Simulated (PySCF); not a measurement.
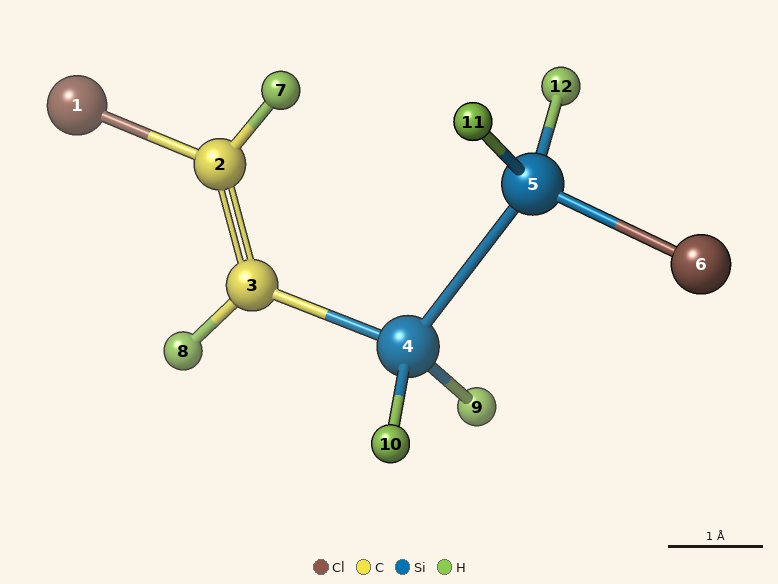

Orthographic view. Atoms fade into the background with distance from the viewer. The geometry was computed by an optimisation with PBE0-D3(BJ)/def2-SVP. No frequency run is at hand to confirm it as a minimum.

Give the geometry as a Z-matrix, atoms in numerical order, with these reference atoms: 2 to 1; 3 to 2, 1; 4 to 3, 2, 1; 5 to 4, 3, 2; 6 to 5, 4, 3; 7 to 2, 3, 4; 8 to 3, 2, 7; 9 to 4, 3, 8; 10 to 4, 9, 3; 11 to 5, 6, 4; 12 to 5, 11, 6.

```
Cl 
C    1   1.724
C    2   1.335   1   124.1
Si   3   1.872   2   123.1   1   180.0
Si   4   2.343   3   111.0   2     0.5
Cl   5   2.077   4   107.1   3   179.3
H    2   1.095   3   124.2   4     0.2
H    3   1.097   2   117.6   7   179.9
H    4   1.496   3   110.5   8    60.2
H    4   1.496   9   107.7   3   120.5
H    5   1.493   6   108.5   4   121.2
H    5   1.493  11   108.5   6  -117.7
```

Timing: the PBE0-D3(BJ)/def2-SVP geometry optimisation behind this (12 atoms in its input) took 49 s (wall time) on one thread of Arm Neoverse V2, with a peak memory of 0.55 GiB. The host was shared with other jobs, which can slow a run.
